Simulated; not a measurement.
# Single-point calculation of SbW

SbW (Pm-3m, 2 atoms in the cell), set up with DFT, PBE, all-electron LAPW.

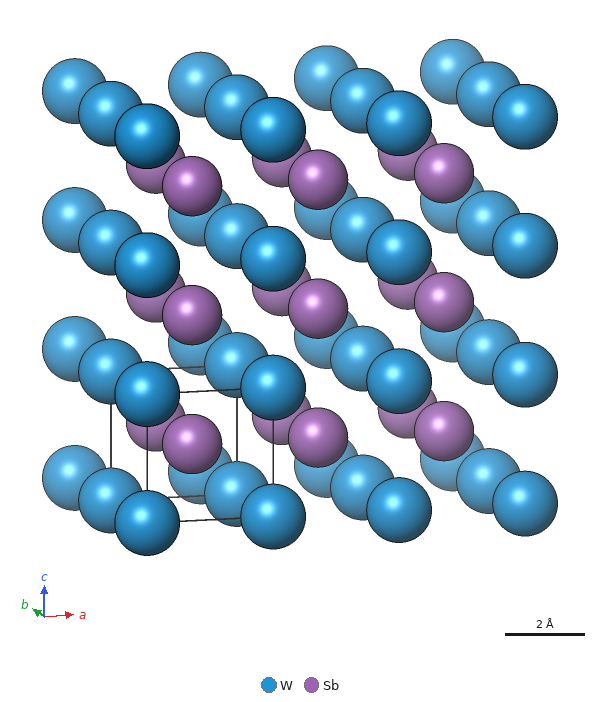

**Figure 1.** The input geometry (spheres-only view of the cell of the calculation, repeated 3 × 2 × 3, seen slightly off an axis). An atom can appear more than once, as a periodic image.

## Input file
```yaml
crystal:
  lattice:
    - [3.3295497324, 0.0, 0.0]
    - [0.0, 3.3295497324, 0.0]
    - [0.0, 0.0, 3.3295497324]
  atoms:
    - { symbol: W, position: [0.0, 0.0, 0.0] }
    - { symbol: Sb, position: [0.5, 0.5, 0.5] }
kpoints:
  mp_grid: { grid: [12, 12, 12] }
  band_path:
    path:
      - [0.0, 0.0, 0.0]
      - [0.0, 0.5, 0.0]
      - [0.5, 0.5, 0.0]
      - [0.0, 0.0, 0.0]
      - [0.5, 0.5, 0.5]
      - [0.0, 0.5, 0.0]
      - [0.5, 0.5, 0.5]
      - [0.5, 0.5, 0.0]
    npoints: 14
scf:
  occupations: { method: fermi_dirac, width: 0.3 }
  n_extra_bands: 0
  max_iter: 50
hamiltonian:
  xc: pbe
  pseudopotentials: { kind: all_electron, lapw: { basis_error: 0.001 } }
output:
  forces: true
  stress: true
  eigenvalues: true
  populations: true
```

Launch command:
```bash
dft run input.yaml --threads 1 --pin off --max-ram 2048MiB --backend cpu --events-out ev --progress --plain --runs-dir out
```

## The program's output
```
Error: inconsistent input (scf.n_extra_bands, scf.occupations.method): n_bands = 31 leaves no empty band above the 31 bands per channel that the deck's 61 electrons occupy, and the occupations search for the Fermi level (a smearing at a finite width, or tetrahedra): a level found among occupied bands alone can fill a metal as an insulator; raise scf.n_extra_bands until at least 32 bands are solved (omitted, it auto-derives to 39) (see scf.n_extra_bands in the input reference)
```

## Outcome

- outcome: refused by the program
- space group (tolerance 0.01 Å): Pm-3m (221)
- hardware: 1 thread of Intel Xeon @ 2.90GHz (Ice Lake), 192 GiB of memory available, shared host

## What went wrong

The input was spoiled on purpose: too few bands (`scf.n_extra_bands` and `scf.occupations`). Smearing needs empty bands above the Fermi level. The program refused the input: “inconsistent input (scf.n_extra_bands, scf.occupations.method): n_bands = 31 leaves no empty band above the 31 bands per channel that the deck's 61 electrons occupy, and the occupations search for the Fermi level (a smearing at a finite width, or tetrahedra): a level found among occupied bands alone can fill a metal as an insulator …”

Time and hardware: the run behind this (2 atoms in its input) lasted 0.62 s of wall time on one thread of Intel Xeon Platinum 8375C (Ice Lake). The machine was shared, so the time is rough. The program was a development build.
